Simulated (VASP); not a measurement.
## Band-edge properties of GeMo

Aim: the gap of GeMo, the masses at its band edges and their response to strain. The cell is generated by rule, not measured, and may not be a known phase.

Method: PBE; plane waves and PAW (Mo_sv, Ge_d), in the first sound run; inputs show where later runs differ, in VASP 6.6.1.

The structure was built from a prototype and need not be the compound's stable phase.

## (1) Starting point

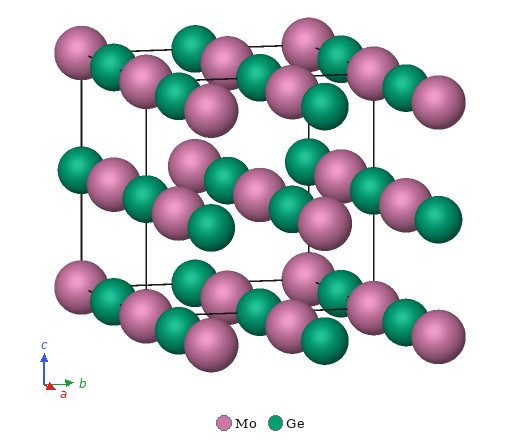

The cell as given, slightly off an axis (molybdenum pink, germanium teal). 2×1×1 cells are drawn. This picture shows the conventional cell, with its axes. Some periodic images of atoms are drawn too.

## (2) Relaxation of the atoms

The cell is kept as given; the atoms are relaxed first, so that no residual force shifts the band edges.

File INCAR:

```
SYSTEM = GeMo
PREC = Accurate
ENCUT = 410
EDIFF = 1E-06
NELM = 100
ISMEAR = 0
SIGMA = 0.02
LREAL = .FALSE.
ALGO = Normal
GGA = PE
NBANDS = 20
LORBIT = 11
LWAVE = .FALSE.
LCHARG = .FALSE.
KPAR = 4
IBRION = 2
NSW = 40
ISIF = 2
EDIFFG = -0.005
```

File POSCAR:

```
GeMo
1.0
    0.0000000000      2.7500000000      2.7500000000
    2.7500000000      0.0000000000      2.7500000000
    2.7500000000      2.7500000000      0.0000000000
Mo Ge
1 1
Direct
    0.0000000000      0.0000000000      0.0000000000
    0.5000000000      0.5000000000      0.5000000000
```

File KPOINTS:

```
Automatic mesh
0
Gamma
8 8 8
0 0 0
```

PAW data sets: Mo_sv and Ge_d (PBE family, release 64).

Command:

```
$ mpirun -np 4 vasp_std
```

What it wrote:

```text
[banner, memory and clock lines left out]
running    4 mpi-ranks, on    1 nodes
 distrk:  each k-point on    1 cores,    4 groups
 distr:  one band on    1 cores,    1 groups

 POSCAR found type information on POSCAR MoGe
 POSCAR found :  2 types and       2 ions
 LDA part: xc-table for (Slater+PW92), standard interpolation
 POSCAR, INCAR and KPOINTS ok, starting setup
 FFT: planning ... GRIDC
 FFT: planning ... GRID_SOFT
 FFT: planning ... GRID
 WAVECAR not read
 entering main loop
       N       E                     dE             d eps       ncg     rms          rms(c)
DAV:   1     0.214589621630E+03    0.21459E+03   -0.13044E+04  1356   0.272E+03
DAV:   2     0.428598240564E+01   -0.21030E+03   -0.20464E+03  1216   0.587E+02
DAV:   3    -0.145352151544E+02   -0.18821E+02   -0.18221E+02  1304   0.117E+02
DAV:   4    -0.150720592333E+02   -0.53684E+00   -0.53511E+00  1284   0.207E+01
DAV:   5    -0.150805871358E+02   -0.85279E-02   -0.85223E-02  1312   0.296E+00    0.932E+00
DAV:   6    -0.141585468191E+02    0.92204E+00   -0.69650E+00  1288   0.154E+01    0.282E+00
DAV:   7    -0.139644326343E+02    0.19411E+00   -0.94626E-01  1360   0.777E+00    0.130E+00
DAV:   8    -0.139582348254E+02    0.61978E-02   -0.45121E-02  1412   0.213E+00    0.312E-01
DAV:   9    -0.139581159416E+02    0.11888E-03   -0.14936E-03  1316   0.423E-01    0.101E-01
DAV:  10    -0.139580720088E+02    0.43933E-04   -0.74684E-04  1468   0.384E-01    0.330E-02
DAV:  11    -0.139580752078E+02   -0.31989E-05   -0.53603E-05  1248   0.665E-02    0.127E-02
DAV:  12    -0.139580728596E+02    0.23482E-05   -0.68212E-06  1068   0.174E-02    0.157E-03
DAV:  13    -0.139580727846E+02    0.74988E-07   -0.37271E-07   648   0.578E-03
   1 F= -.13958073E+02 E0= -.13957220E+02  d E =-.139581E+02
 curvature:   0.00 expect dE= 0.000E+00 dE for cont linesearch  0.000E+00
 trial: gam= 0.00000 g(F)=  0.787E-58 g(S)=  0.000E+00 ort = 0.000E+00 (trialstep = 0.100E+01)
 search vector abs. value=  0.100E-09
 reached required accuracy - stopping structural energy minimisation
```

The job ended after 4.6 s (4 MPI ranks of AMD EPYC 9R14 (Zen 4), shared host; peak memory 0.54 GiB; 16 s of CPU time).

Lines that name or quote the potential files are left out of all logs, and their timing lines are given in words.

From OUTCAR (step 2):

```text
ion  position               nearest neighbor table
   1  0.000  0.000  0.000-   2 2.75   2 2.75   2 2.75   2 2.75   2 2.75   2 2.75
   2  0.500  0.500  0.500-   1 2.75   1 2.75   1 2.75   1 2.75   1 2.75   1 2.75

  LATTYP: Found a face centered cubic cell.
 ALAT       =     5.5000000000

 Subroutine GETGRP returns: Found 48 space group operations
 (whereof 48 operations were pure point group operations)

The static configuration has the point symmetry O_h .

 Found     29 irreducible k-points:

   k-points           NKPTS =     29   k-points in BZ     NKDIM =     29   number of bands    NBANDS=     20

   dimension x,y,z NGX =    28 NGY =   28 NGZ =   28
   dimension x,y,z NGXF=    56 NGYF=   56 NGZF=   56

   ENCUT  =  410.0 eV  30.13 Ry    5.49 a.u.   6.42  6.42  6.42*2*pi/ulx,y,z

   NELECT =      28.0000    total number of electrons

 k-points in reciprocal lattice and weights: Automatic mesh
   0.00000000  0.00000000  0.00000000       0.002
   0.12500000  0.00000000  0.00000000       0.016
   0.25000000  0.00000000  0.00000000       0.016
   0.37500000  0.00000000  0.00000000       0.016
   0.50000000  0.00000000  0.00000000       0.008
   0.12500000  0.12500000  0.00000000       0.012
   0.25000000  0.12500000  0.00000000       0.047
   0.37500000  0.12500000  0.00000000       0.047
   0.50000000  0.12500000  0.00000000       0.047
[...]
-0.37500000  0.50000000  0.12500000       0.023
  -0.25000000  0.50000000  0.25000000       0.012

 average (electrostatic) potential at core
       1 -74.9694       2 -71.9172

 E-fermi :   7.0966

 k-point     1 :       0.0000    0.0000    0.0000
  band No.  band energies     occupation
    ...
     11       5.9719      2.00000
     12       5.9719      2.00000
     13       5.9719      2.00000
     14       6.3347      2.00000
     15       6.3347      2.00000
     16       9.3151      0.00000
     17       9.3151      0.00000
     18       9.3151      0.00000
     19      13.1852      0.00000
     20      15.6567      0.00000

 k-point     2 :       0.1250    0.0000    0.0000
  band No.  band energies     occupation
    ...
     11       5.5764      2.00000
     12       5.7664      2.00000
     13       5.7664      2.00000
     14       6.2102      2.00000
     15       6.2102      2.00000
     16       8.5917      0.00000
     17      10.0240      0.00000
     18      10.0241      0.00000
     19      14.2016      0.00000
     20      15.7167      0.00000

 k-point     3 :       0.2500    0.0000    0.0000
  band No.  band energies     occupation
    ...
     11       4.3494      2.00000
     12       5.0310      2.00000
     13       5.0311      2.00000
     14       6.5754      2.00000
     15       6.5754      2.00000
     16       7.9801      0.00000
     17      11.4139      0.00000
     18      11.4139      0.00000
     19      13.7699      0.00000
     20      16.8526      0.00000

  Total       -5.3338055     -5.3338055     -5.3338055     -0.0000000      0.0000000     -0.0000000
  in kB     -205.4564027   -205.4564027   -205.4564027     -0.0000000      0.0000000     -0.0000000
  external PRESSURE =    -205.4564027 kB  Pullay stress =       0.0000000 kB

  energy-cutoff  :      410.00
  volume of cell :       41.59
      direct lattice vectors                 reciprocal lattice vectors
     0.000000000  2.750000000  2.750000000    -0.181818182  0.181818182  0.181818182
     2.750000000  0.000000000  2.750000000     0.181818182 -0.181818182  0.181818182
     2.750000000  2.750000000  0.000000000     0.181818182  0.181818182 -0.181818182

 POSITION                                       TOTAL-FORCE (eV/Angst)
 -----------------------------------------------------------------------------------
      0.00000      0.00000      0.00000         0.000000      0.000000      0.000000
      2.75000      2.75000      2.75000        -0.000000     -0.000000     -0.000000
 -----------------------------------------------------------------------------------
    total drift:                                0.000000      0.000000      0.000000

  FREE ENERGIE OF THE ION-ELECTRON SYSTEM (eV)
  ---------------------------------------------------
  free  energy   TOTEN  =       -13.9580727846 eV

  energy  without entropy=      -13.9563668583  energy(sigma->0) =      -13.95721982

 reached required accuracy - stopping structural energy minimisation

 total charge
# of ion       s       p       d       tot
------------------------------------------
    1        2.198   6.072   3.862  12.132
    2        1.131   1.165  10.025  12.321
--------------------------------------------------
tot          3.328   7.237  13.887  24.453

[... 3 further parts left out ...]
```

CONTCAR:

```
GeMo
   1.00000000000000
     0.0000000000000000    2.7500000000000000    2.7500000000000000
     2.7500000000000000    0.0000000000000000    2.7500000000000000
     2.7500000000000000    2.7500000000000000    0.0000000000000000
  Mo              Ge
     1     1
Direct
     0.0000000000000000    0.0000000000000000    0.0000000000000000
     0.5000000000000000    0.5000000000000000    0.5000000000000000
```

The k-mesh is coarse for a metal. The run keeps the 48 symmetry operations of its start, so it cannot find a distortion of lower symmetry.

The forces vanish from the start, and no atom moves.

This step gave:

- SCF cycles: 13
- electrons: 28
- bands: 20
- irreducible k-points: 29
- symmetry operations: 48
- free energy (TOTEN): -13.96 eV
- energy at zero smearing: -13.96 eV
- Fermi energy: 7.097 eV
- pressure: -20.55 GPa
- metallic: yes

## (3) Bands on a dense mesh

A dense even mesh and a path are solved together, since either alone can miss a band edge.

INCAR: that of step 2 with these lines changed.

```diff
@@ -10,3 +10,3 @@
 GGA = PE
-NBANDS = 20
+NBANDS = 26
 LORBIT = 11
@@ -15,5 +15,2 @@
 KPAR = 4
-IBRION = 2
-NSW = 40
 ISIF = 2
-EDIFFG = -0.005
```

POSCAR is that of step 2.

File KPOINTS:

```
Automatic mesh
0
Gamma
12 12 12
0 0 0
```

File KPOINTS_OPT:

```
Line mode
24
Line-mode
Reciprocal
  0.00000000   0.00000000   0.00000000 GAMMA
  0.50000000   0.00000000   0.50000000 X

  0.50000000   0.00000000   0.50000000 X
  0.50000000   0.25000000   0.75000000 W

  0.50000000   0.25000000   0.75000000 W
  0.37500000   0.37500000   0.75000000 K

  0.37500000   0.37500000   0.75000000 K
  0.00000000   0.00000000   0.00000000 GAMMA

  0.00000000   0.00000000   0.00000000 GAMMA
  0.50000000   0.50000000   0.50000000 L

  0.50000000   0.50000000   0.50000000 L
  0.62500000   0.25000000   0.62500000 U

  0.62500000   0.25000000   0.62500000 U
  0.50000000   0.25000000   0.75000000 W

  0.50000000   0.25000000   0.75000000 W
  0.50000000   0.50000000   0.50000000 L

  0.50000000   0.50000000   0.50000000 L
  0.37500000   0.37500000   0.75000000 K

  0.62500000   0.25000000   0.62500000 U
  0.50000000   0.00000000   0.50000000 X
```

Command:

```
$ mpirun -np 4 vasp_std
```

What it wrote:

```text
[... set-up lines as in an earlier step ...]
 entering main loop
       N       E                     dE             d eps       ncg     rms          rms(c)
DAV:   1     0.195197817929E+03    0.19520E+03   -0.12056E+04  4866   0.205E+03
DAV:   2     0.278376364796E+01   -0.19241E+03   -0.18245E+03  3910   0.472E+02
DAV:   3    -0.147142788275E+02   -0.17498E+02   -0.17197E+02  4240   0.906E+01
DAV:   4    -0.150868657700E+02   -0.37259E+00   -0.37216E+00  4248   0.134E+01
DAV:   5    -0.150909521825E+02   -0.40864E-02   -0.40862E-02  4204   0.165E+00    0.931E+00
DAV:   6    -0.141539592279E+02    0.93699E+00   -0.43831E+00  4086   0.118E+01    0.279E+00
DAV:   7    -0.139775996690E+02    0.17636E+00   -0.66238E-01  4710   0.595E+00    0.129E+00
DAV:   8    -0.139675170600E+02    0.10083E-01   -0.33826E-02  4482   0.137E+00    0.360E-01
DAV:   9    -0.139670753035E+02    0.44176E-03   -0.21206E-03  4324   0.335E-01    0.934E-02
DAV:  10    -0.139670538982E+02    0.21405E-04   -0.56552E-04  4938   0.260E-01    0.351E-02
DAV:  11    -0.139670534923E+02    0.40592E-06   -0.49049E-05  4178   0.425E-02    0.117E-02
DAV:  12    -0.139670522293E+02    0.12629E-05   -0.36436E-06  4088   0.185E-02    0.193E-03
DAV:  13    -0.139670521823E+02    0.46996E-07   -0.36313E-07  2094   0.460E-03
   1 F= -.13967052E+02 E0= -.13966742E+02  d E =-.619682E-03
 Start KPOINTS_OPT (optional k-point list driver)
k-point batch [1-72\240]
       N       E                     dE             ncg
DAV:   1    -0.145117465800E+05   -0.70519E+05     4856
DAV:   2    -0.283952489092E+05   -0.13884E+05     3892
DAV:   3    -0.296028468350E+05   -0.12076E+04     4366
DAV:   4    -0.296292174416E+05   -0.26371E+02     4280
DAV:   5    -0.296295157553E+05   -0.29831E+00     4226
DAV:   6    -0.296295220455E+05   -0.62902E-02     4314
DAV:   7    -0.296295222297E+05   -0.18420E-03     4274
DAV:   8    -0.296295222351E+05   -0.53527E-05     3270
DAV:   9    -0.296295222357E+05   -0.61756E-06     2348
[...]
k-point batch [217-240\240]
       N       E                     dE             ncg
DAV:   1     0.372163278474E+05   -0.27511E+05     1620
DAV:   2     0.325082649801E+05   -0.47081E+04     1250
DAV:   3     0.320625796789E+05   -0.44569E+03     1566
DAV:   4     0.320521008199E+05   -0.10479E+02     1388
DAV:   5     0.320519827786E+05   -0.11804E+00     1456
DAV:   6     0.320519803304E+05   -0.24482E-02     1358
DAV:   7     0.320519802611E+05   -0.69268E-04     1490
DAV:   8     0.320519802591E+05   -0.20845E-05     1006
DAV:   9     0.320519802588E+05   -0.24065E-06      768
```

It took 29 s on 4 MPI ranks; peak memory 0.76 GiB; 1.9 min of CPU time.

Parts of OUTCAR (step 3):

```text
The static configuration has the point symmetry O_h .

 Found     72 irreducible k-points:

   k-points           NKPTS =     72   k-points in BZ     NKDIM =     72   number of bands    NBANDS=     26

   NELECT =      28.0000    total number of electrons

 E-fermi :   7.0562

 k-point     1 :       0.0000    0.0000    0.0000
  band No.  band energies     occupation
    ...
     11       5.9473      2.00000
     12       5.9473      2.00000
     13       5.9473      2.00000
     14       6.3062      2.00000
     15       6.3062      2.00000
     16       9.3189      0.00000
     17       9.3189      0.00000
     18       9.3189      0.00000
     19      13.1868      0.00000
     20      15.6627      0.00000
    ...

 k-point     2 :       0.0833    0.0000    0.0000
  band No.  band energies     occupation
    ...
     11       5.7794      2.00000
     12       5.9146      2.00000
     13       5.9146      2.00000
     14       6.1679      2.00000
     15       6.1679      2.00000
     16       8.9197      0.00000
     17       9.6600      0.00000
     18       9.6600      0.00000
     19      13.7394      0.00000
     20      15.7004      0.00000
    ...

  Total       -5.3467429     -5.3467429     -5.3467429      0.0000000      0.0000000      0.0000000
  in kB     -205.9547455   -205.9547455   -205.9547455      0.0000000      0.0000000      0.0000000
  external PRESSURE =    -205.9547455 kB  Pullay stress =       0.0000000 kB

  FREE ENERGIE OF THE ION-ELECTRON SYSTEM (eV)
  ---------------------------------------------------
  free  energy   TOTEN  =       -13.9670521823 eV

  energy  without entropy=      -13.9664325006  energy(sigma->0) =      -13.96674234

 total charge
# of ion       s       p       d       tot
------------------------------------------
    1        2.202   6.073   3.848  12.123
    2        1.131   1.169  10.024  12.323
--------------------------------------------------
tot          3.333   7.241  13.873  24.447

[... 7 parts as in an earlier step ...]

[... 6 further parts left out ...]
```

This step gave:

```yaml
bands: 26
irreducible_k_points: 72
free_energy_toten: -13.97 eV
energy_at_zero_smearing: -13.97 eV
fermi_energy: 7.056 eV
pressure: -20.60 GPa
```

The electronic bands at the labelled points (eV, zero at the Fermi level; # counts the bands kept):

| point | #2 | #3 | #4 | #5 | #6 | #7 | #8 | #9 |
| --- | --- | --- | --- | --- | --- | --- | --- | --- |
| Γ | -1.11 | -1.11 | -1.11 | -0.75 | -0.75 | 2.26 | 2.26 | 2.26 |
| X | -3.17 | -2.27 | -0.16 | -0.05 | -0.05 | 0.56 | 0.56 | 1.82 |
| W | -2.96 | -2.96 | -2.77 | 0.56 | 0.73 | 0.73 | 1.16 | 1.71 |
| K | -3.30 | -3.10 | -1.95 | -0.32 | 0.33 | 1.05 | 1.65 | 2.72 |
| Γ | -1.11 | -1.11 | -1.11 | -0.75 | -0.75 | 2.26 | 2.26 | 2.26 |
| L | -5.03 | -2.77 | -2.77 | 0.17 | 0.17 | 1.00 | 4.57 | 6.58 |
| U | -3.30 | -3.10 | -1.95 | -0.32 | 0.33 | 1.05 | 1.65 | 2.72 |
| W | -2.96 | -2.96 | -2.77 | 0.56 | 0.73 | 0.73 | 1.16 | 1.71 |
| L | -5.03 | -2.77 | -2.77 | 0.17 | 0.17 | 1.00 | 4.57 | 6.58 |
| K | -3.30 | -3.10 | -1.95 | -0.32 | 0.33 | 1.05 | 1.65 | 2.72 |
| jump to U | -3.30 | -3.10 | -1.95 | -0.32 | 0.33 | 1.05 | 1.65 | 2.72 |
| X | -3.17 | -2.27 | -0.16 | -0.05 | -0.05 | 0.56 | 0.56 | 1.82 |

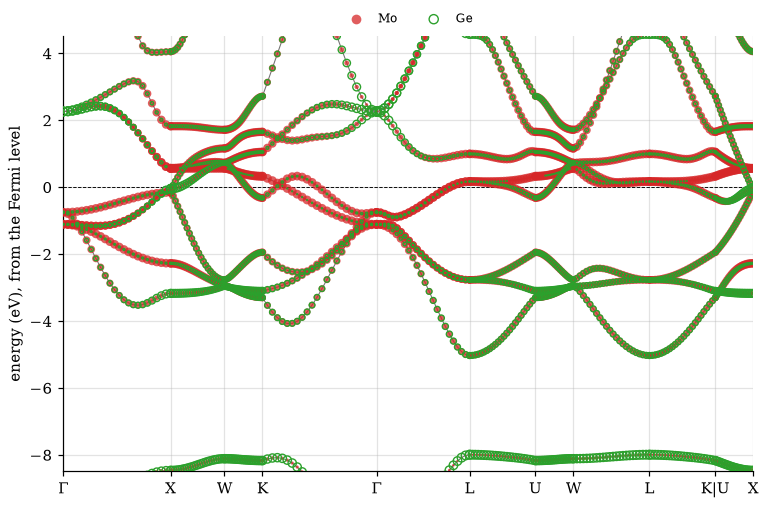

Electronic bands along the path; dots are coloured as in the legend, and their area grows with the weight.

Of the bands kept, 2 cross the Fermi level on this path.

[end of part 1 of 3]

[Lines on the potential files, build, host, timing and source positions are cut from VASP's logs without a mark.]

[Logs are printed without paths, hosts, clocks, repeated set-up lines and the standing remarks that a program may print on its own settings, such as how far it seeks lower states.]

[Hosts, paths, dates, database ids (printed as entryN), source tags and the programs' standing remarks are cut or masked in the printed files.]

[In band tables of VASP the shares of atoms and orbitals are scaled to a sum of 1 inside the atoms' spheres.]
